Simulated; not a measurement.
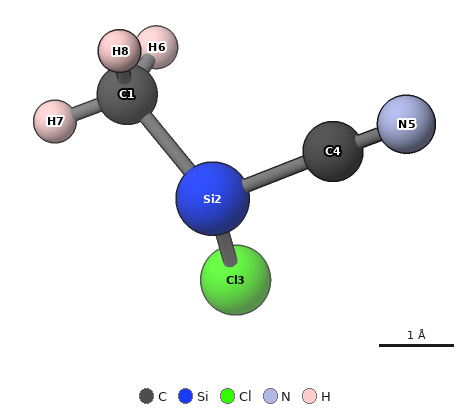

**Figure 1.** The input geometry (ball-and-stick view, seen at a tilt; atoms are numbered from 1 in the order of the input).

# Geometry relaxation of C$_{2}$H$_{3}$ClNSi (charge −1)

System: C$_{2}$H$_{3}$ClNSi, charge −1.
Method: wB97X-V/def2-SVP, RKS.

The geometry comes from this level: PBE0-D4/def2-TZVP. Figures and captions count atoms from 1; the log counts them from 0 in places.

Input file
```yaml
crystal:
  periodic: [false, false, false]
  atoms:
    - {symbol: C, position_ang: [-0.710900, -0.544800, 0.782600]}
    - {symbol: Si, position_ang: [0.598800, 0.648200, 0.225400]}
    - {symbol: Cl, position_ang: [2.483200, -0.092800, 0.512800]}
    - {symbol: C, position_ang: [0.405700, 0.989300, -1.574400]}
    - {symbol: "N", position_ang: [0.241700, 1.298400, -2.674300]}
    - {symbol: H, position_ang: [-0.600600, -1.491500, 0.246800]}
    - {symbol: H, position_ang: [-0.626000, -0.731800, 1.854000]}
    - {symbol: H, position_ang: [-1.699700, -0.132000, 0.571400]}
basis:
  gaussian:
    orbitals: def2-SVP
total_charge: -1
hamiltonian:
  xc: {name: wB97X-V}
relax: {}
```

Launched with:
```bash
dft run run.yaml --threads 1 --pin off --max-ram 3480MiB --events-out events.jsonl --progress --plain --runs-dir runs
```

Output
```
The last accepted step is kept in runs//last_step.txt (removed where the run ends without a failure and the disk answers)
Functional definition: wB97X-V
  name "wB97X-V"
  parameter omega = 0.3/bohr
  parameter cx = 0.167
  parameter cx1 = 0.603
  parameter cx2 = 1.194
  parameter css0 = 0.556
  parameter css1 = -0.257
  parameter cos0 = 1.219
  parameter cos1 = -1.850
  parameter b = 6.0
  parameter c = 0.01
  exchange = spin_sum(e_x_unif_sr(omega)*poly(b97_u_x, 1 - cx, cx1, cx2)) + cx*exact_x_sr(omega) + exact_x_lr(omega)
  correlation = spin_sum(e_c_pw_same_spin*poly(b97_u_same, css0, css1))
      + integral(e_c_pw_opposite_spin*poly(b97_u_opposite, cos0, cos1)) + vv10(b, c)
997 factors; integrals over basis functions are off by at most 3.6e-4 eV
323 factors; integrals over basis functions are off by at most 1.3e-6 eV
mean field evaluation 1: about -23998.2132 eV, gradient 3.3e1 eV
mean field evaluation 2: about -23997.7701 eV, gradient 3.9e1 eV
mean field evaluation 4: about -24000.9930 eV, gradient 1.7e0 eV
mean field evaluation 8: about -24001.0294 eV, gradient 1.3e-1 eV
mean field evaluation 16: about -24001.0295 eV, gradient 1.7e-4 eV
mean field -24001.02950302 eV, -882.0215657538 hartree, gradient 7.0e-5 eV, S^2 0.000000; 0 other end points of the search recorded, 0 dependent functions left out
the calculation of the forces begins
reference -24001.02950161 eV, -882.0215657022 hartree; 27, 27 occupied and 66, 66 virtual orbitals, 997 factors
relax step   1: F+E_penalty+E_count = -24001.02950302 eV  Δ(F+E_penalty+E_count) = +0.000e0 eV  max|allowed force component| = 4.167e0 eV/Å  Δτ_max = 0.0000 Å  (30 SCF iters, accepted)
these checks for a lower state are left out or cut short: starts, cluster_reference, orbital_swaps, neighbouring_geometries, increment
997 factors; integrals over basis functions are off by at most 4.2e-4 eV
323 factors; integrals over basis functions are off by at most 1.4e-6 eV
mean field -24001.77745430 eV, -882.0490524564 hartree, gradient 2.4e-5 eV, S^2 0.000000; 0 other end points of the search recorded, 0 dependent functions left out
the calculation of the forces begins
reference -24001.77745288 eV, -882.0490524043 hartree; 27, 27 occupied and 66, 66 virtual orbitals, 997 factors
relax step   2: F+E_penalty+E_count = -24001.77745430 eV  Δ(F+E_penalty+E_count) = -7.480e-1 eV  max|allowed force component| = 1.397e0 eV/Å  Δτ_max = 0.1945 Å  (34 SCF iters, accepted)
these checks for a lower state are left out or cut short: starts, cluster_reference, orbital_swaps, neighbouring_geometries, increment
997 factors; integrals over basis functions are off by at most 4.5e-4 eV
323 factors; integrals over basis functions are off by at most 1.5e-6 eV
mean field evaluation 32: about -24001.9323 eV, gradient 1.1e-5 eV
mean field -24001.93226058 eV, -882.0547414823 hartree, gradient 1.1e-5 eV, S^2 0.000000; 0 other end points of the search recorded, 0 dependent functions left out
the calculation of the forces begins
reference -24001.93225916 eV, -882.0547414303 hartree; 27, 27 occupied and 66, 66 virtual orbitals, 997 factors
relax step   3: F+E_penalty+E_count = -24001.93226058 eV  Δ(F+E_penalty+E_count) = -1.548e-1 eV  max|allowed force component| = 5.034e-1 eV/Å  Δτ_max = 0.1925 Å  (34 SCF iters, accepted)
these checks for a lower state are left out or cut short: starts, cluster_reference, orbital_swaps, neighbouring_geometries, increment
997 factors; integrals over basis functions are off by at most 4.6e-4 eV
323 factors; integrals over basis functions are off by at most 1.5e-6 eV
mean field -24001.95414536 eV, -882.0555457333 hartree, gradient 1.1e-5 eV, S^2 0.000000; 0 other end points of the search recorded, 0 dependent functions left out
the calculation of the forces begins
reference -24001.95414395 eV, -882.0555456813 hartree; 27, 27 occupied and 66, 66 virtual orbitals, 997 factors
relax step   4: F+E_penalty+E_count = -24001.95414536 eV  Δ(F+E_penalty+E_count) = -2.188e-2 eV  max|allowed force component| = 2.433e-1 eV/Å  Δτ_max = 0.0499 Å  (34 SCF iters, accepted)
these checks for a lower state are left out or cut short: starts, cluster_reference, orbital_swaps, neighbouring_geometries, increment
997 factors; integrals over basis functions are off by at most 4.6e-4 eV
323 factors; integrals over basis functions are off by at most 1.5e-6 eV
mean field -24001.96022157 eV, -882.0557690297 hartree, gradient 7.5e-6 eV, S^2 0.000000; 0 other end points of the search recorded, 0 dependent functions left out
the calculation of the forces begins
reference -24001.96022016 eV, -882.0557689777 hartree; 27, 27 occupied and 66, 66 virtual orbitals, 997 factors
relax step   5: F+E_penalty+E_count = -24001.96022157 eV  Δ(F+E_penalty+E_count) = -6.076e-3 eV  max|allowed force component| = 7.587e-2 eV/Å  Δτ_max = 0.0402 Å  (34 SCF iters, accepted)
these checks for a lower state are left out or cut short: starts, cluster_reference, orbital_swaps, neighbouring_geometries, increment
997 factors; integrals over basis functions are off by at most 4.7e-4 eV
323 factors; integrals over basis functions are off by at most 1.5e-6 eV
mean field -24001.96240459 eV, -882.0558492541 hartree, gradient 7.0e-6 eV, S^2 0.000000; 0 other end points of the search recorded, 0 dependent functions left out
the calculation of the forces begins
reference -24001.96240317 eV, -882.0558492021 hartree; 27, 27 occupied and 66, 66 virtual orbitals, 997 factors
relax step   6: F+E_penalty+E_count = -24001.96240459 eV  Δ(F+E_penalty+E_count) = -2.183e-3 eV  max|allowed force component| = 3.924e-2 eV/Å  Δτ_max = 0.0263 Å  (35 SCF iters, accepted)
these checks for a lower state are left out or cut short: starts, cluster_reference, orbital_swaps, neighbouring_geometries, increment
997 factors; integrals over basis functions are off by at most 4.7e-4 eV
323 factors; integrals over basis functions are off by at most 1.5e-6 eV
mean field -24001.96304164 eV, -882.0558726655 hartree, gradient 6.1e-6 eV, S^2 0.000000; 0 other end points of the search recorded, 0 dependent functions left out
the calculation of the forces begins
reference -24001.96304023 eV, -882.0558726135 hartree; 27, 27 occupied and 66, 66 virtual orbitals, 997 factors
relax step   7: F+E_penalty+E_count = -24001.96304164 eV  Δ(F+E_penalty+E_count) = -6.371e-4 eV  max|allowed force component| = 2.138e-2 eV/Å  Δτ_max = 0.0121 Å  (35 SCF iters, accepted)
these checks for a lower state are left out or cut short: starts, cluster_reference, orbital_swaps, neighbouring_geometries, increment
997 factors; integrals over basis functions are off by at most 4.7e-4 eV
323 factors; integrals over basis functions are off by at most 1.5e-6 eV
mean field evaluation 64: about -24001.9633 eV, gradient 1.3e-1 eV
mean field -24001.96331626 eV, -882.0558827577 hartree, gradient 6.0e-6 eV, S^2 0.000000; 0 other end points of the search recorded, 0 dependent functions left out
the calculation of the forces begins
reference -24001.96331485 eV, -882.0558827056 hartree; 27, 27 occupied and 66, 66 virtual orbitals, 997 factors
relax step   8: F+E_penalty+E_count = -24001.96331626 eV  Δ(F+E_penalty+E_count) = -2.746e-4 eV  max|allowed force component| = 8.886e-3 eV/Å  Δτ_max = 0.0127 Å  (36 SCF iters, accepted)
```

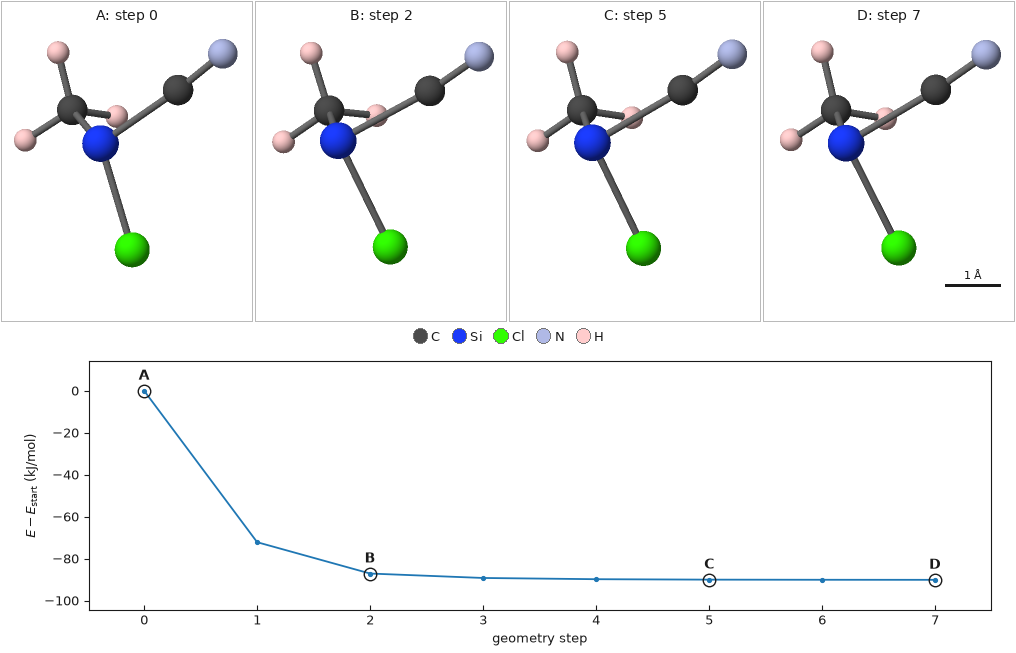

**Figure 2.** Frames of the relaxation (ball-and-stick view, seen at a tilt) above the curves, on which the letters mark them (the first geometry is step 0 here and step 1 in the log).

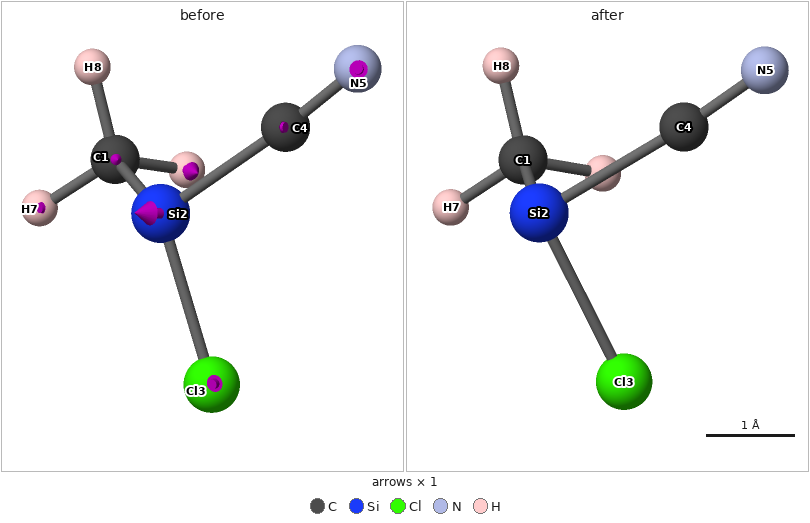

**Figure 3.** Before (left) and after (right) the relaxation, at one scale (ball-and-stick view, seen at a tilt). The pink arrows give the displacements, at true length. Over 7 geometry steps the energy falls by 90.1 kJ/mol. Largest force component: 4.2 eV/Å at the start, 0.0089 eV/Å at the end. The largest move after the best rigid fit is that of Si2, 0.39 Å. By element the largest moves are Si 0.39 Å, H 0.23 Å, N 0.22 Å, Cl 0.20 Å, C 0.09 Å. Among the contacts that change: Si2–Cl3 2.045 → 2.215 Å, Si2–C4 1.842 → 1.953 Å, C1–Si2 1.857 → 1.944 Å, C1–H7 1.091 → 1.106 Å. Among the angles that change: C1–Si2–Cl3 112.0° → 96.4°, C1–Si2–C4 109.8° → 94.4°, Cl3–Si2–C4 107.5° → 95.8°. (Atoms are counted from 1 in the order of the input.)

```
997 factors; integrals over basis functions are off by at most 4.7e-4 eV
323 factors; integrals over basis functions are off by at most 1.5e-6 eV
mean field -24001.96331626 eV, -882.0558827577 hartree, gradient 6.0e-6 eV, S^2 0.000000; 1 other end points of the search recorded, 0 dependent functions left out
the calculation of the forces begins
reference -24001.96331485 eV, -882.0558827056 hartree; 27, 27 occupied and 66, 66 virtual orbitals, 997 factors
Total energy: -24001.96331485 eV, -882.0558827056 hartree
Atom 0 at    -0.667020    -0.488948     0.738885 Å, force     0.008886     0.002915    -0.002115 eV/Å
Atom 1 at     0.579567     0.973214     0.441627 Å, force    -0.006082    -0.007478     0.007857 eV/Å
Atom 2 at     2.418507    -0.261172     0.463904 Å, force     0.008715     0.001619    -0.001199 eV/Å
Atom 3 at     0.358834     0.966309    -1.498872 Å, force    -0.004677    -0.002376    -0.006771 eV/Å
Atom 4 at     0.184775     1.079156    -2.645335 Å, force     0.002636     0.000429     0.003959 eV/Å
Atom 5 at    -0.453842    -1.374807     0.115563 Å, force    -0.002766    -0.000297    -0.001063 eV/Å
Atom 6 at    -0.628266    -0.798136     1.799801 Å, force    -0.002142     0.003560    -0.001510 eV/Å
Atom 7 at    -1.700355    -0.152616     0.528728 Å, force    -0.004570     0.001627     0.000841 eV/Å
Dipole moment:    -0.088284    -0.383927     0.423299 e Å
```

Trajectory as extended XYZ (Å, eV, eV/Å), 8 frames, from step=1 to step=8
```
8
Properties=species:S:1:pos:R:3:forces:R:3 step=1 energy=-24001.02950
C    -0.7109   -0.5448    0.7826    0.1707  -1.2865  -0.7847
Si    0.5988    0.6482    0.2254   -1.2813   4.1669   1.7015
Cl    2.4832   -0.0928    0.5128    1.8158  -1.5098  -0.0950
C     0.4057    0.9893   -1.5744    0.1484  -1.5944   0.5899
N     0.2417    1.2984   -2.6743   -0.2535   0.7440  -1.7117
H    -0.6006   -1.4915    0.2468   -0.3706  -0.7301   0.0157
H    -0.6260   -0.7318    1.8540    0.0518   0.0024   0.3631
H    -1.6997   -0.1320    0.5714   -0.2813   0.2076  -0.0789
8
Properties=species:S:1:pos:R:3:forces:R:3 step=2 energy=-24001.77745
C    -0.6875   -0.5553    0.7559    0.0120  -0.3265  -0.2968
Si    0.5585    0.8196    0.3081    0.0205   1.3835   1.3021
Cl    2.4882   -0.1604    0.4842    0.1983  -0.4328  -0.1685
C     0.3959    0.9764   -1.5586   -0.1899  -0.3199  -1.3973
N     0.2489    1.2596   -2.6852    0.0840  -0.1108   0.5725
H    -0.6037   -1.5219    0.2358    0.0150  -0.1632  -0.0778
H    -0.6184   -0.7353    1.8399    0.0293  -0.0351   0.1000
H    -1.6897   -0.1397    0.5642   -0.1692   0.0049  -0.0341
8
Properties=species:S:1:pos:R:3:forces:R:3 step=3 energy=-24001.93226
C    -0.6663   -0.5191    0.7316   -0.2320   0.0728   0.2763
Si    0.5377    0.9727    0.4229    0.1786  -0.3677  -0.1644
Cl    2.4176   -0.2088    0.4515    0.0372   0.0388   0.0925
C     0.3819    0.9303   -1.5187   -0.1418   0.4284  -0.5034
N     0.2499    1.1346   -2.6623    0.0553  -0.2382   0.4291
H    -0.5459   -1.4404    0.1257    0.1175   0.2419   0.0251
H    -0.5857   -0.7947    1.8042   -0.0242  -0.0469  -0.1335
H    -1.6969   -0.1315    0.5894    0.0093  -0.1291  -0.0217
8
Properties=species:S:1:pos:R:3:forces:R:3 step=4 energy=-24001.95414
C    -0.6737   -0.5055    0.7394   -0.0661  -0.0082   0.0337
Si    0.5631    0.9603    0.4199    0.1211  -0.0650  -0.0364
Cl    2.4449   -0.2208    0.4847   -0.0937   0.0089   0.0116
C     0.3887    0.9422   -1.5277   -0.1602   0.1430  -0.1818
N     0.2028    1.1188   -2.6666    0.0899  -0.1198   0.2433
H    -0.5193   -1.4031    0.1113    0.0290   0.0801   0.0338
H    -0.6057   -0.8103    1.8026    0.0241   0.0048  -0.0758
H    -1.7085   -0.1386    0.5806    0.0559  -0.0437  -0.0284
8
Properties=species:S:1:pos:R:3:forces:R:3 step=5 energy=-24001.96022
C    -0.6694   -0.4940    0.7377   -0.0463  -0.0307  -0.0099
Si    0.5705    0.9664    0.4250    0.0759   0.0126   0.0227
Cl    2.4302   -0.2417    0.4962   -0.0470   0.0043  -0.0163
C     0.3743    0.9458   -1.5177   -0.0630   0.0722  -0.0314
N     0.1866    1.0986   -2.6579    0.0398  -0.0610   0.0446
H    -0.4904   -1.3778    0.0996    0.0062   0.0137   0.0204
H    -0.6036   -0.8123    1.7950    0.0100   0.0050  -0.0187
H    -1.7059   -0.1421    0.5663    0.0245  -0.0160  -0.0114
8
Properties=species:S:1:pos:R:3:forces:R:3 step=6 energy=-24001.96240
C    -0.6674   -0.4878    0.7376   -0.0108  -0.0094  -0.0299
Si    0.5758    0.9742    0.4325    0.0165  -0.0094   0.0308
Cl    2.4166   -0.2579    0.4880    0.0022   0.0052  -0.0136
C     0.3661    0.9544   -1.5080   -0.0249   0.0392   0.0102
N     0.1813    1.0851   -2.6508    0.0168  -0.0278  -0.0188
H    -0.4663   -1.3675    0.1016   -0.0024  -0.0046   0.0078
H    -0.6092   -0.8078    1.7939   -0.0019   0.0056   0.0127
H    -1.7047   -0.1497    0.5494    0.0045   0.0013   0.0009
8
Properties=species:S:1:pos:R:3:forces:R:3 step=7 energy=-24001.96304
C    -0.6677   -0.4871    0.7375    0.0147  -0.0047  -0.0134
Si    0.5788    0.9747    0.4379   -0.0089  -0.0113   0.0164
Cl    2.4164   -0.2615    0.4765    0.0074   0.0024  -0.0077
C     0.3617    0.9605   -1.5022   -0.0078   0.0214   0.0009
N     0.1819    1.0804   -2.6470    0.0076  -0.0126  -0.0120
H    -0.4577   -1.3691    0.1077   -0.0051  -0.0037   0.0022
H    -0.6174   -0.8021    1.7958   -0.0085   0.0012   0.0118
H    -1.7039   -0.1528    0.5381    0.0007   0.0072   0.0018
8
Properties=species:S:1:pos:R:3:forces:R:3 step=8 energy=-24001.96332
C    -0.6670   -0.4889    0.7389    0.0089   0.0029  -0.0021
Si    0.5796    0.9732    0.4416   -0.0061  -0.0075   0.0079
Cl    2.4185   -0.2612    0.4639    0.0087   0.0016  -0.0012
C     0.3588    0.9663   -1.4989   -0.0047  -0.0024  -0.0068
N     0.1848    1.0792   -2.6453    0.0026   0.0004   0.0040
H    -0.4538   -1.3748    0.1156   -0.0028  -0.0003  -0.0011
H    -0.6283   -0.7981    1.7998   -0.0021   0.0036  -0.0015
H    -1.7004   -0.1526    0.5287   -0.0046   0.0016   0.0008
```

Results in brief

- outcome: converged
- total energy: −882.055883 hartree
- basis functions: 93
- largest force: 0.012 eV/Å
- SCF solution under orbital rotations: stable
- hardware: 1 thread of Arm Neoverse V1, 24 GiB of memory available, shared host
- wall time: 2 min
- peak memory: 0.28 GiB
